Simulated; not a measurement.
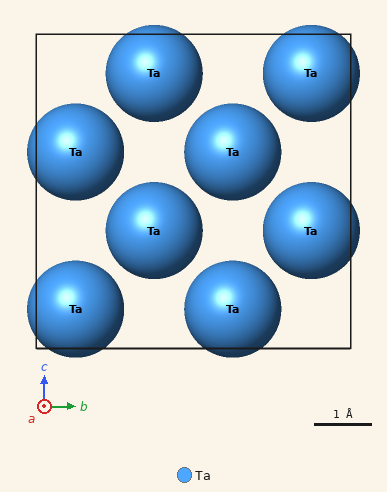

The starting structure (spheres-only view of the cell 4 times as large as that of the calculation, set on its symmetry axes, along the a axis). An atom can appear more than once, as a periodic image.

# Geometry relaxation, with input and output: Ta (part 1 of 2)

The run: geometry relaxation of Ta (Fd-3m, 2 atoms in the cell). Method and program: DFT, LDA, PAW with the program's default frozen-core files, scalar-relativistic, no spin polarisation.

The structure was built on a prototype by a generator; it need not be a known phase. It belongs to a series of runs on one base structure; here: cell relaxed at zero pressure.

## The input
```yaml
crystal:
  lattice:
    - [0.0, 2.7832869184, 2.7832869184]
    - [2.7832869184, 0.0, 2.7832869184]
    - [2.7832869184, 2.7832869184, 0.0]
  atoms:
    - { symbol: Ta, position: [-0.125, -0.125, -0.125] }
    - { symbol: Ta, position: [0.125, 0.125, 0.125] }
kpoints:
  mp_grid: { grid: [13, 13, 13] }
scf:
  occupations: { method: fermi_dirac, width: 0.08 }
hamiltonian:
  xc: lda
  pseudopotentials: { kind: paw }
output:
  forces: true
  stress: true
relax:
  f_tol: 0.005
  max_steps: 40
  cell: {}
```

Launch command:
```bash
dft run input.yaml --threads 1 --pin off --max-ram 2048MiB --backend cpu --events-out ev --progress --plain --runs-dir out
```

## The program's output
```
Engine: dft, aarch64-unknown-linux-gnu
Pseudopotentials: kind: paw
Pseudopotential: Ta, paw, valence charge 13, recommended cutoff 420 eV (normal), Ta.paw
Functional definition: SPW92
  exchange = slater_x
  correlation = pw_c
Crystal: 2 atoms, lattice volume = 43.122 Å³
Basis set: ecut = 420 eV, 869 PW (Γ)
Bands: 17, of which v1, the nominal top of the filled ones, is band 13 counted from 1 (12 counted from 0)
Symmetry: 48 space group operations
Space group: Fd-3m (ITA 227), of the structure as read, at distance tolerance 3.5e-5 Å
k-points: 84 of 2197
Non-local potential: Ta, projectors of the file, l = 0: 3, l = 1: 2, l = 2: 2, l = 3: 1
PAW form: soft (Blöchl's): semilocal exchange-correlation on the pseudo side does not see the compensation charge
PAW frozen core: Ta, regenerated for the run's functional, and the local potential with it (the file was generated under x = pbe(κ = 0.804, μ = 0.2195149727645171), c = pbe(β = 0.06672455060314922))
PAW one-centre angular grid: Ta, 590 points (default); XC on 64 Gauss nodes
Initial density: superposition of atomic densities (neutral atoms: chi_scale 0, normalization atom), corrected by the library's trained network
Initial wavefunctions: pseudopotential atomic-orbital guess
Functional: x = slater, c = lda
SCF iter   1: F=—  HF=-19358.736357 eV  |F-HF|=—  |Δ(HF+E_count)|=         —  Δρ=9.33e-3  dr2=2.39e-2  ethr=1.77e-3  ⟨swp⟩=5.1  Hψ=7135  notcnv=0
preconditioner: auto → Kerker (q_TF=auto, 2.508 Å⁻¹)  [metal: Δε(μ)=0.014 eV  Ē_g=3.890 eV  σ=0.080 eV  W_gap=0.04  n_scr=14 (ndim 8)  ℏωp=17.9 eV  f_vac=0.000  D(μ)=3.26/eV (n_scr^D=26)]
SCF iter   2: F=—  HF=-19358.731416 eV  |F-HF|=—  |Δ(HF+E_count)|=   4.94e-3  Δρ=4.87e-3  dr2=6.85e-3  ethr=9.21e-5  ⟨swp⟩=1.0  Hψ=2100  notcnv=0
SCF iter   3: F=—  HF=-19358.729776 eV  |F-HF|=—  |Δ(HF+E_count)|=   1.64e-3  Δρ=4.35e-4  dr2=1.05e-4  ethr=2.63e-5  ⟨swp⟩=2.1  Hψ=1918  notcnv=0
SCF iter   4: F=—  HF=-19358.729771 eV  |F-HF|=—  |Δ(HF+E_count)|=   5.16e-6  Δρ=1.21e-4  dr2=5.40e-6  ethr=4.05e-7  ⟨swp⟩=2.0  Hψ=1854  notcnv=0
SCF iter   5: F=—  HF=-19358.729771 eV  |F-HF|=—  |Δ(HF+E_count)|=   7.57e-8  Δρ=2.28e-5  dr2=2.11e-7  ethr=2.08e-8  ⟨swp⟩=1.0  Hψ=1431  notcnv=0
SCF iter   6: F=-19358.729771 eV  HF=-19358.729771 eV  |F-HF|=1.67e-10  |Δ(HF+E_count)|=   2.08e-8  Δρ=3.52e-6  dr2=4.11e-9  ethr=3.85e-10  ⟨swp⟩=4.4  Hψ=4528  notcnv=0
SCF 1 converged in 6 iterations: F = -19358.729771 eV  dr2 = 4.11e-9
  greatest PAW one-centre occupation: 1.000 electrons in one spin orbital (limit 2), on the Ta atom at site 1 (counted from 0), in its partial waves of l = 0
relax step   1: F+E_penalty+E_count = -19358.72977097 eV  Δ(F+E_penalty+E_count) = +0.000e0 eV  max|allowed force component| = 7.401e-17 eV/Å  Δτ_max = 0.0000 Å  P = +21.354 GPa  Ω = 43.122 Å³  (6 SCF iters, dr2 threshold 1.00e-7 eV, accepted)
Crystal: 2 atoms, lattice volume = 49.742 Å³
Basis set: ecut = 420 eV, 941 PW (Γ)
Initial density: handed on by an earlier stage of this run
Initial wavefunctions: those handed on with the density
iter 1 solved again at ethr=3.74e-4 eV; its pass at ethr=3.10e-3 eV (dr2=9.72e-2 eV) is discarded
SCF iter   1: F=—  HF=-19359.246508 eV  |F-HF|=—  |Δ(HF+E_count)|=         —  Δρ=9.49e-3  dr2=9.69e-2  ethr=3.74e-4  ⟨swp⟩=1.0  Hψ=10210  notcnv=0
preconditioner: auto → Kerker (q_TF=auto, 2.449 Å⁻¹)  [metal: Δε(μ)=0.009 eV  Ē_g=3.365 eV  σ=0.080 eV  W_gap=0.03  n_scr=14 (ndim 8)  ℏωp=16.6 eV  f_vac=0.000  D(μ)=3.73/eV (n_scr^D=50)]
SCF iter   2: F=—  HF=-19359.229774 eV  |F-HF|=—  |Δ(HF+E_count)|=   1.67e-2  Δρ=5.62e-3  dr2=3.59e-2  ethr=3.73e-4  ⟨swp⟩=1.0  Hψ=1428  notcnv=0
SCF iter   3: F=—  HF=-19359.218434 eV  |F-HF|=—  |Δ(HF+E_count)|=   1.13e-2  Δρ=1.25e-3  dr2=1.22e-3  ethr=1.38e-4  ⟨swp⟩=2.0  Hψ=1846  notcnv=0
SCF iter   4: F=—  HF=-19359.218365 eV  |F-HF|=—  |Δ(HF+E_count)|=   6.84e-5  Δρ=3.25e-4  dr2=4.77e-5  ethr=4.69e-6  ⟨swp⟩=2.0  Hψ=1833  notcnv=0
SCF iter   5: F=—  HF=-19359.218370 eV  |F-HF|=—  |Δ(HF+E_count)|=   4.83e-6  Δρ=4.81e-5  dr2=1.02e-6  ethr=1.84e-7  ⟨swp⟩=2.0  Hψ=1850  notcnv=0
SCF iter   6: F=-19359.218371 eV  HF=-19359.218371 eV  |F-HF|=2.11e-8  |Δ(HF+E_count)|=   6.94e-7  Δρ=7.20e-6  dr2=1.70e-8  ethr=7.69e-10  ⟨swp⟩=4.1  Hψ=4506  notcnv=0
SCF 2 converged in 6 iterations: F = -19359.218371 eV  dr2 = 1.70e-8
relax step   2: F+E_penalty+E_count = -19359.21837089 eV  Δ(F+E_penalty+E_count) = -4.886e-1 eV  max|allowed force component| = 1.804e-16 eV/Å  Δτ_max = 0.0000 Å  P = +4.158 GPa  Ω = 49.742 Å³  energy of the carried Pulay correction = -1.318e-3 eV  (6 SCF iters, dr2 threshold 2.00e-7 eV, accepted)
Crystal: 2 atoms, lattice volume = 51.656 Å³
Basis set: ecut = 420 eV, 965 PW (Γ)
iter 1 solved again at ethr=2.32e-5 eV; its pass at ethr=3.10e-3 eV (dr2=6.03e-3 eV) is discarded
SCF iter   1: F=—  HF=-19359.249004 eV  |F-HF|=—  |Δ(HF+E_count)|=         —  Δρ=2.27e-3  dr2=5.87e-3  ethr=2.32e-5  ⟨swp⟩=1.1  Hψ=8875  notcnv=0
preconditioner: auto → Kerker (q_TF=auto, 2.433 Å⁻¹)  [metal: Δε(μ)=0.018 eV  Ē_g=3.227 eV  σ=0.080 eV  W_gap=0.06  n_scr=14 (ndim 8)  ℏωp=16.3 eV  f_vac=0.000  D(μ)=3.63/eV (n_scr^D=50)]
SCF iter   2: F=—  HF=-19359.247948 eV  |F-HF|=—  |Δ(HF+E_count)|=   1.06e-3  Δρ=1.33e-3  dr2=2.14e-3  ethr=2.26e-5  ⟨swp⟩=1.0  Hψ=1428  notcnv=0
SCF iter   3: F=—  HF=-19359.247276 eV  |F-HF|=—  |Δ(HF+E_count)|=   6.72e-4  Δρ=2.97e-4  dr2=6.80e-5  ethr=8.21e-6  ⟨swp⟩=2.0  Hψ=1846  notcnv=0
SCF iter   4: F=—  HF=-19359.247275 eV  |F-HF|=—  |Δ(HF+E_count)|=   1.67e-6  Δρ=7.43e-5  dr2=2.45e-6  ethr=2.62e-7  ⟨swp⟩=2.0  Hψ=1753  notcnv=0
SCF iter   5: F=-19359.247275 eV  HF=-19359.247275 eV  |F-HF|=3.89e-8  |Δ(HF+E_count)|=   7.14e-7  Δρ=1.15e-5  dr2=5.70e-8  ethr=7.69e-10  ⟨swp⟩=4.5  Hψ=4608  notcnv=0
SCF 3 converged in 5 iterations: F = -19359.247275 eV  dr2 = 5.70e-8
relax step   3: F+E_penalty+E_count = -19359.24727536 eV  Δ(F+E_penalty+E_count) = -2.890e-2 eV  max|allowed force component| = 1.064e-16 eV/Å  Δτ_max = 0.0000 Å  P = +0.829 GPa  Ω = 51.656 Å³  energy of the carried Pulay correction = -1.665e-3 eV  (5 SCF iters, dr2 threshold 2.00e-7 eV, accepted)
Crystal: 2 atoms, lattice volume = 52.156 Å³
iter 1 solved again at ethr=1.45e-6 eV; its pass at ethr=3.10e-3 eV (dr2=3.77e-4 eV) is discarded
SCF iter   1: F=—  HF=-19359.248652 eV  |F-HF|=—  |Δ(HF+E_count)|=         —  Δρ=5.64e-4  dr2=3.65e-4  ethr=1.45e-6  ⟨swp⟩=2.0  Hψ=8592  notcnv=0
preconditioner: auto → Kerker (q_TF=auto, 2.429 Å⁻¹)  [metal: Δε(μ)=0.006 eV  Ē_g=3.195 eV  σ=0.080 eV  W_gap=0.02  n_scr=14 (ndim 8)  ℏωp=16.3 eV  f_vac=0.000  D(μ)=3.61/eV (n_scr^D=50)]
SCF iter   2: F=—  HF=-19359.248587 eV  |F-HF|=—  |Δ(HF+E_count)|=   6.45e-5  Δρ=3.22e-4  dr2=1.28e-4  ethr=1.41e-6  ⟨swp⟩=1.0  Hψ=1428  notcnv=0
SCF iter   3: F=—  HF=-19359.248545 eV  |F-HF|=—  |Δ(HF+E_count)|=   4.22e-5  Δρ=7.77e-5  dr2=5.79e-6  ethr=4.92e-7  ⟨swp⟩=2.0  Hψ=1799  notcnv=0
SCF iter   4: F=—  HF=-19359.248544 eV  |F-HF|=—  |Δ(HF+E_count)|=   7.53e-7  Δρ=2.34e-5  dr2=3.15e-7  ethr=2.23e-8  ⟨swp⟩=2.0  Hψ=1805  notcnv=0
SCF iter   5: F=-19359.248544 eV  HF=-19359.248544 eV  |F-HF|=3.74e-9  |Δ(HF+E_count)|=   2.70e-8  Δρ=3.25e-6  dr2=4.88e-9  ethr=7.69e-10  ⟨swp⟩=4.0  Hψ=4463  notcnv=0
SCF 4 converged in 5 iterations: F = -19359.248544 eV  dr2 = 4.88e-9
relax step   4: F+E_penalty+E_count = -19359.24854421 eV  Δ(F+E_penalty+E_count) = -1.269e-3 eV  max|allowed force component| = 1.712e-16 eV/Å  Δτ_max = 0.0000 Å  P = +0.047 GPa  Ω = 52.156 Å³  energy of the carried Pulay correction = -1.753e-3 eV  (5 SCF iters, dr2 threshold 2.00e-7 eV, accepted)
Initial wavefunctions: pseudopotential atomic-orbital guess (no wavefunctions were taken with the density)
iter 1 solved again at ethr=6.06e-8 eV; its pass at ethr=3.10e-3 eV (dr2=1.58e-5 eV) is discarded
SCF iter   1: F=—  HF=-19359.251641 eV  |F-HF|=—  |Δ(HF+E_count)|=         —  Δρ=6.61e-4  dr2=9.69e-6  ethr=6.06e-8  ⟨swp⟩=2.8  Hψ=10545  notcnv=0
preconditioner: auto → Kerker (q_TF=auto, 2.429 Å⁻¹)  [metal: Δε(μ)=0.006 eV  Ē_g=3.194 eV  σ=0.080 eV  W_gap=0.02  n_scr=14 (ndim 8)  ℏωp=16.3 eV  f_vac=0.000  D(μ)=3.60/eV (n_scr^D=50)]
SCF iter   2: F=—  HF=-19359.251714 eV  |F-HF|=—  |Δ(HF+E_count)|=   7.30e-5  Δρ=3.37e-4  dr2=2.59e-6  ethr=3.73e-8  ⟨swp⟩=1.0  Hψ=1428  notcnv=0
SCF iter   3: F=—  HF=-19359.251739 eV  |F-HF|=—  |Δ(HF+E_count)|=   2.48e-5  Δρ=3.62e-6  dr2=2.01e-9  ethr=9.98e-9  ⟨swp⟩=1.6  Hψ=1836  notcnv=0
SCF iter   4: F=—  HF=-19359.251739 eV  |F-HF|=—  |Δ(HF+E_count)|=   3.22e-9  Δρ=5.43e-7  dr2=1.97e-10  ethr=7.73e-12  ⟨swp⟩=2.0  Hψ=2080  notcnv=0
SCF iter   5: F=—  HF=-19359.251739 eV  |F-HF|=—  |Δ(HF+E_count)|=  3.64e-12  Δρ=1.83e-7  dr2=2.96e-11  ethr=1.00e-12  ⟨swp⟩=5.6  Hψ=5987  notcnv=0
SCF iter   6: F=-19359.251739 eV  HF=-19359.251739 eV  |F-HF|=7.28e-12  |Δ(HF+E_count)|=    0.00e0  Δρ=3.55e-8  dr2=5.81e-13  ethr=1.00e-12  ⟨swp⟩=5.2  Hψ=5647  notcnv=0
SCF 5 converged in 6 iterations: F = -19359.251739 eV  dr2 = 5.81e-13
relax step   5: F+E_penalty+E_count = -19359.25173871 eV  Δ(F+E_penalty+E_count) = -3.195e-3 eV  max|allowed force component| = 8.327e-17 eV/Å  Δτ_max = 0.0000 Å  P = +0.091 GPa  Ω = 52.156 Å³  stress off target by 9.10e-2 GPa  SCF on the basis re-selected at this cell (its energy is not comparable with the rows above)  (6 SCF iters)
basis re-selected at this cell: Δ(F+E_penalty+E_count) = -3.195e-3 eV, ΔP = +0.044 GPa vs the last step (what re-selecting the basis moved, of the pressure what is left beyond the Pulay correction that the steps carried, after the strain that the cell walked since its last selection, with what the two solves' SCF thresholds leave and, on support functions, any second-order correction that the steps lacked; it is no measure of the basis error at this ecutwfc). The dense FFT grid was sized anew with the basis: this SCF ran on 30×30×30 points, the steps before it on 27×27×27, so part of this shift can come from that change (see relax.cell in the input reference). This SCF's stress stands 9.10e-2 GPa from its target on what of the cell is left free (relax.cell.stress_tol is 5.00e-2 GPa) and its largest allowed force component is 8.33e-17 eV/Å (relax.f_tol is 5.00e-3 eV/Å): not within both, so this SCF does not close the relaxation
Crystal: 2 atoms, lattice volume = 52.215 Å³
iter 1 solved again at ethr=1.91e-8 eV; its pass at ethr=3.10e-3 eV (dr2=4.96e-6 eV) is discarded
SCF iter   1: F=—  HF=-19359.251748 eV  |F-HF|=—  |Δ(HF+E_count)|=         —  Δρ=6.49e-5  dr2=4.85e-6  ethr=1.91e-8  ⟨swp⟩=2.0  Hψ=8638  notcnv=0
preconditioner: auto → Kerker (q_TF=auto, 2.429 Å⁻¹)  [metal: Δε(μ)=0.008 eV  Ē_g=3.191 eV  σ=0.080 eV  W_gap=0.02  n_scr=14 (ndim 8)  ℏωp=16.3 eV  f_vac=0.000  D(μ)=3.60/eV (n_scr^D=50)]
SCF iter   2: F=—  HF=-19359.251747 eV  |F-HF|=—  |Δ(HF+E_count)|=   8.80e-7  Δρ=3.70e-5  dr2=1.69e-6  ethr=1.87e-8  ⟨swp⟩=1.0  Hψ=1428  notcnv=0
SCF iter   3: F=—  HF=-19359.251747 eV  |F-HF|=—  |Δ(HF+E_count)|=   5.60e-7  Δρ=8.87e-6  dr2=7.65e-8  ethr=6.49e-9  ⟨swp⟩=2.0  Hψ=1793  notcnv=0
SCF iter   4: F=-19359.251747 eV  HF=-19359.251747 eV  |F-HF|=1.56e-9  |Δ(HF+E_count)|=   1.09e-8  Δρ=2.71e-6  dr2=4.21e-9  ethr=7.96e-11  ⟨swp⟩=4.3  Hψ=4518  notcnv=0
SCF 6 converged in 4 iterations: F = -19359.251747 eV  dr2 = 4.21e-9
```

The run behind this (2 atoms in its input) took 16 s on one thread of Arm Neoverse V2, with a peak memory of 0.35 GiB. The host was shared, so the time is rough. The program was a development build.
